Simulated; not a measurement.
## Electronic structure of C$_{4}$H$_{9}$Ag in real space

Input

```
crystal:
  periodic: [false, false, false]
  atoms:
    - {symbol: C, position_ang: [0.152496, -0.074150, -1.476050]}
    - {symbol: C, position_ang: [-0.739518, 0.789653, -0.595827]}
    - {symbol: C, position_ang: [-2.186156, 0.290484, -0.671783]}
    - {symbol: C, position_ang: [-0.270011, 0.836416, 0.853205]}
    - {symbol: Ag, position_ang: [2.178772, 0.499402, -1.542976]}
    - {symbol: H, position_ang: [-0.179450, -0.067214, -2.525979]}
    - {symbol: H, position_ang: [0.166291, -1.120917, -1.127346]}
    - {symbol: H, position_ang: [-0.726845, 1.821838, -0.990018]}
    - {symbol: H, position_ang: [-2.862710, 0.926611, -0.077770]}
    - {symbol: H, position_ang: [-2.263883, -0.738255, -0.281845]}
    - {symbol: H, position_ang: [-2.554381, 0.282198, -1.709171]}
    - {symbol: H, position_ang: [-0.944917, 1.441614, 1.479077]}
    - {symbol: H, position_ang: [0.742990, 1.263903, 0.928494]}
    - {symbol: H, position_ang: [-0.233561, -0.178044, 1.284922]}
basis:
  gaussian:
    orbitals: def2-SVPD
magnetization:
  spin_polarized: false
  initial_magnetization: 0
output: {forces: true, orbitals: {seedname: orbitals}}
hamiltonian:
  xc: {name: PBE0}
```

Run with:

```sh
dft run input.yaml --threads 2 --pin off --max-ram 4350MiB --events-out events.jsonl --progress --plain --runs-dir runs
```

Geometry: PBE0-D3(BJ)/def2-SVP; core potentials replace the inner electrons of Ag.

These are results of isolated molecule in a Gaussian basis; Kohn-Sham density functional theory, functional PBE0, not measurements.

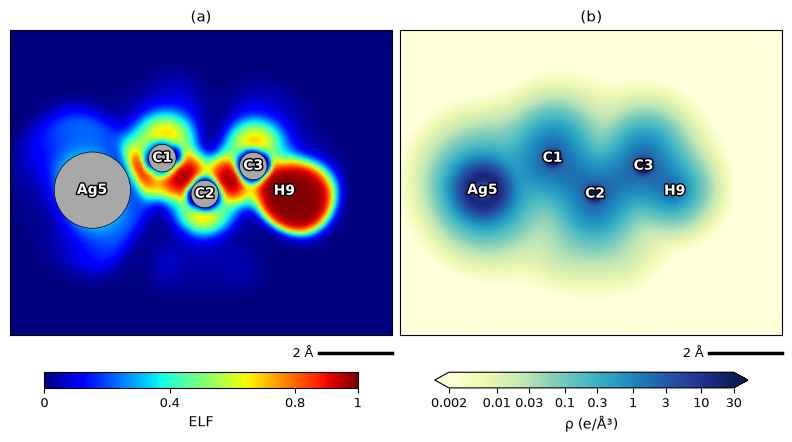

Figure 1. (a) electron localisation function; (b) electron density on the plane of atoms C2, C3 and H9. Grey discs cover the atomic cores in the ELF map.

Describe what can be read from this map.

- Atoms in the plane: C, Ag and H.
- C–C (1.52 Å): ρ is about 1.7 e/Å³ halfway; the ELF peaks at about 0.95 between the atoms: a covalent bond.
- C–Ag (2.11 Å): the density is about 0.72 e/Å³ at the midpoint; the ELF peaks at about 0.85 in the valence shell of C, 0.7 Å from its nucleus, and is about 0.30 at the midpoint.
- C–H (1.10 Å): ρ at the midpoint is about 1.9 e/Å³; the ELF climbs to about 1 towards the hydrogen, as it does in any bond to H: a covalent bond by its length.

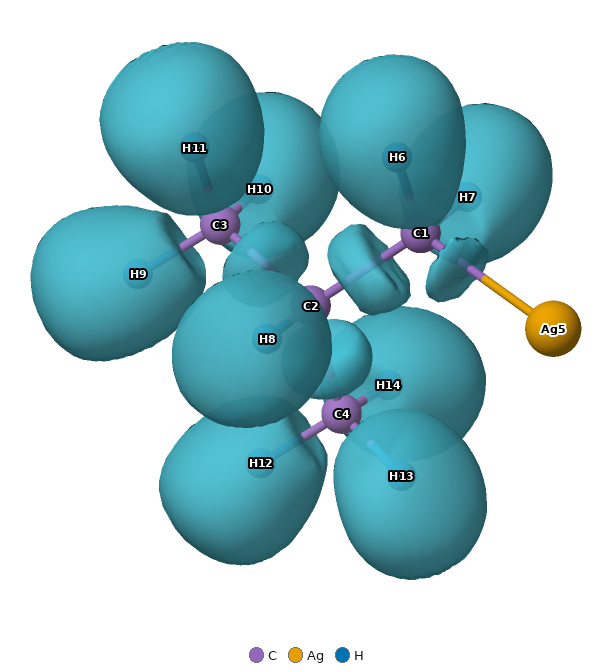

Figure 2. Isosurface of the ELF at 0.75 (cyan), seen at a tilt. Only the valence region is drawn (cores and ρ < 0.01 e/Å³ removed).

Identify the bonds, lone pairs and shells in this picture.

The ELF exceeds this value in three regions between bonded C–C atoms (shared pairs), nine regions around hydrogen nuclei and one lobe of the valence shell of C pointing towards Ag (polar bonds).

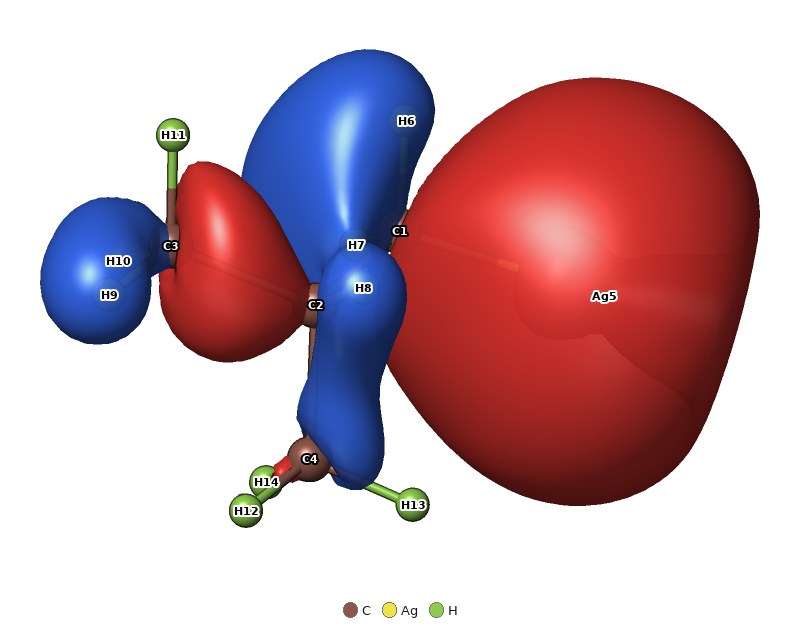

Figure 3. The HOMO at ±0.06 Å⁻³ᐟ² (red and blue are the two phases), seen at a tilt.

What is the character of this orbital?

Its weight (Hirshfeld) is mainly on Ag5 (about 55 %) and C1 (about 25 %). Its energy is −5.97 eV.

Time and hardware: the run behind this (14 atoms in its input) took 13 s of wall time on 2 threads of Intel Xeon at 2.5 GHz (Skylake/Cascade Lake). The host was shared, and the program was a development build.
